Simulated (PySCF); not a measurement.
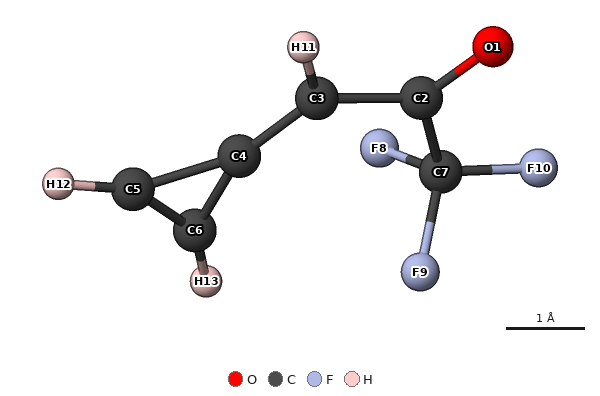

**Figure 1.** The input geometry (ball-and-stick view, seen at a tilt; atoms are numbered from 1 in the order of the input).

C6H3F3O: excited-state calculation

The run: excited-state calculation of C6H3F3O, SMILES O=C(C=C1C=C1)C(F)(F)F. Method and program: TDDFT PBE0/SBKJC-VDZ, vertical, gas phase, core orbitals frozen in the response (PySCF 2.14.0).

Some settings of this run were made unusual or wrong on purpose. The geometry comes from this level: GFN2-xTB.

**Input file**
```
{"job": {"kind": "uv", "xc": "PBE0", "basis": "SBKJC-VDZ", "nstates": 25, "ntriplets": 5, "tda": false, "scf": {"diis": false, "level_shift": 0.9, "max_cycle": 98}}, "charge": 0, "multiplicity": 1}
O     -2.418795     0.847754     1.412973
C     -1.412036     0.426361     0.894799
C     -0.132333     1.074977     0.875708
C      0.963627     0.581641     0.292133
C      2.349401     0.687461    -0.051407
C      1.693324    -0.402410    -0.450044
C     -1.467503    -0.953226     0.167640
F     -0.605883    -1.843506     0.701228
F     -1.137756    -0.853838    -1.136542
F     -2.676039    -1.503889     0.220787
H     -0.093477     2.029703     1.380382
H      3.251221     1.248855    -0.008803
H      1.681861    -1.339398    -0.952357
```

The first line tells a small driver script what to run in PySCF; the rest is the geometry in Å.

Run on 1 CPU thread, shared host.

Launch command:
```bash
OMP_NUM_THREADS=1 python <driver script> task.json out
```

**The program's output**
```
final grid: 129384 points
cycle   1  E = -123.4993019969  dE = -5.601e+00  |g| = 9.656e-01  |ddm| = 7.606e+00
cycle   2  E = -123.7795080552  dE = -2.802e-01  |g| = 3.558e-01  |ddm| = 3.269e+00
cycle   3  E = -123.8151214870  dE = -3.561e-02  |g| = 1.446e-01  |ddm| = 1.155e+00
cycle   4  E = -123.8241440627  dE = -9.023e-03  |g| = 8.149e-02  |ddm| = 6.045e-01
cycle   5  E = -123.8271562810  dE = -3.012e-03  |g| = 4.666e-02  |ddm| = 3.859e-01
cycle   6  E = -123.8283367524  dE = -1.180e-03  |g| = 3.023e-02  |ddm| = 2.491e-01
cycle   7  E = -123.8288480497  dE = -5.113e-04  |g| = 1.991e-02  |ddm| = 1.720e-01
cycle   8  E = -123.8290867381  dE = -2.387e-04  |g| = 1.379e-02  |ddm| = 1.191e-01
cycle   9  E = -123.8292050426  dE = -1.183e-04  |g| = 9.750e-03  |ddm| = 8.448e-02
cycle  10  E = -123.8292666656  dE = -6.162e-05  |g| = 7.083e-03  |ddm| = 6.027e-02
cycle  11  E = -123.8293000988  dE = -3.343e-05  |g| = 5.237e-03  |ddm| = 4.345e-02
cycle  12  E = -123.8293188462  dE = -1.875e-05  |g| = 3.936e-03  |ddm| = 3.153e-02
cycle  13  E = -123.8293296395  dE = -1.079e-05  |g| = 2.994e-03  |ddm| = 2.304e-02
cycle  14  E = -123.8293359844  dE = -6.345e-06  |g| = 2.301e-03  |ddm| = 1.695e-02
cycle  15  E = -123.8293397762  dE = -3.792e-06  |g| = 1.781e-03  |ddm| = 1.255e-02
cycle  16  E = -123.8293420717  dE = -2.296e-06  |g| = 1.388e-03  |ddm| = 9.343e-03
cycle  17  E = -123.8293434757  dE = -1.404e-06  |g| = 1.086e-03  |ddm| = 6.999e-03
cycle  18  E = -123.8293443413  dE = -8.657e-07  |g| = 8.536e-04  |ddm| = 5.272e-03
cycle  19  E = -123.8293448785  dE = -5.372e-07  |g| = 6.728e-04  |ddm| = 3.993e-03
cycle  20  E = -123.8293452136  dE = -3.351e-07  |g| = 5.316e-04  |ddm| = 3.038e-03
cycle  21  E = -123.8293454235  dE = -2.099e-07  |g| = 4.209e-04  |ddm| = 2.323e-03
cycle  22  E = -123.8293455555  dE = -1.319e-07  |g| = 3.338e-04  |ddm| = 1.783e-03
cycle  23  E = -123.8293456386  dE = -8.314e-08  |g| = 2.650e-04  |ddm| = 1.374e-03
cycle  24  E = -123.8293456911  dE = -5.252e-08  |g| = 2.107e-04  |ddm| = 1.063e-03
cycle  25  E = -123.8293457244  dE = -3.323e-08  |g| = 1.676e-04  |ddm| = 8.247e-04
cycle  26  E = -123.8293457454  dE = -2.106e-08  |g| = 1.335e-04  |ddm| = 6.417e-04
cycle  27  E = -123.8293457588  dE = -1.337e-08  |g| = 1.063e-04  |ddm| = 5.007e-04
cycle  28  E = -123.8293457673  dE = -8.491e-09  |g| = 8.476e-05  |ddm| = 3.915e-04
cycle  29  E = -123.8293457727  dE = -5.399e-09  |g| = 6.759e-05  |ddm| = 3.068e-04
cycle  30  E = -123.8293457761  dE = -3.438e-09  |g| = 5.392e-05  |ddm| = 2.409e-04
cycle  31  E = -123.8293457783  dE = -2.187e-09  |g| = 4.303e-05  |ddm| = 1.894e-04
cycle  32  E = -123.8293457797  dE = -1.396e-09  |g| = 3.435e-05  |ddm| = 1.492e-04
cycle  33  E = -123.8293457806  dE = -8.890e-10  |g| = 2.743e-05  |ddm| = 1.177e-04
level shift removed, Fock matrix diagonalised once more
converged SCF energy = -123.8293457806

Static polarisability (au): isotropic 63.520, principal 31.410 56.181 102.968

Singlet excitations
state   eV       nm        f      main configurations
  1   4.1666    297.6   0.00018   H-1->L+1 0.61, H-1->L 0.36
  2   4.6566    266.3   0.01233   H->L 0.78, H->L+1 0.21
  3   5.3134    233.3   0.00012   H-1->L 0.62, H-1->L+1 0.36
  4   5.4938    225.7   0.52834   H->L+1 0.76, H->L 0.20
  5   6.8689    180.5   0.00022   H-2->L 0.86, H-2->L+1 0.10
  6   7.1164    174.2   0.00004   H-2->L+1 0.85, H-2->L 0.09
  7   7.9344    156.3   0.00078   H-1->L+2 0.94
  8   8.0084    154.8   0.00018   H-4->L 0.34, H-6->L 0.25, H-4->L+1 0.10
  9   8.2463    150.4   0.19625   H->L+2 0.94
 10   8.2612    150.1   0.00050   H-4->L+1 0.62, H-4->L 0.25
 11   8.3760    148.0   0.00031   H->L+3 0.66, H->L+5 0.13, H->L+4 0.12
 12   8.6358    143.6   0.00028   H->L+4 0.76, H->L+3 0.20
 13   8.8976    139.3   0.00012   H->L+5 0.79, H->L+4 0.08
 14   9.0243    137.4   0.00209   H-6->L 0.46, H-6->L+1 0.37
 15   9.0604    136.8   0.02270   H-3->L 0.76
 16   9.1144    136.0   0.02668   H-5->L 0.23, H-1->L+3 0.20, H-5->L+1 0.17
 17   9.1372    135.7   0.01250   H-5->L 0.36, H-1->L+3 0.22, H-1->L+5 0.12
 18   9.2352    134.3   0.00008   H-6->L+1 0.40, H-4->L 0.22, H-4->L+1 0.15
 19   9.3858    132.1   0.00542   H-3->L+1 0.46, H-1->L+3 0.23, H-5->L+1 0.10
 20   9.4196    131.6   0.00196   H-8->L+1 0.48, H-8->L 0.36
 21   9.4624    131.0   0.01482   H-5->L+1 0.53, H-5->L 0.28
 22   9.5069    130.4   0.01890   H-1->L+4 0.88
 23   9.5582    129.7   0.00004   H->L+6 0.93
 24   9.5601    129.7   0.02529   H-7->L 0.53, H-7->L+1 0.25
 25   9.6991    127.8   0.02412   H-1->L+5 0.48, H-1->L+3 0.23

Triplet excitations (Tamm-Dancoff, eV): 3.4127 3.5408 3.5465 5.2318 6.0811
```

**What the run reported**

| quantity | value |
| --- | --- |
| outcome | converged |
| total energy | −123.829346 hartree |
| HOMO | −7.36 eV |
| LUMO | −1.71 eV |
| dipole moment | 6.99 D |
| mean polarisability | 63.52 a.u. |
| lowest singlet excitation | 4.17 eV |
| wall time | 41 s |
| peak memory | 0.55 GiB |

Some settings of this run were drawn to be unusual or wrong. It converged; results that depend on the unusual settings are not reference values.

Hardware used: one thread of Arm Neoverse V1. The machine was shared with other jobs.
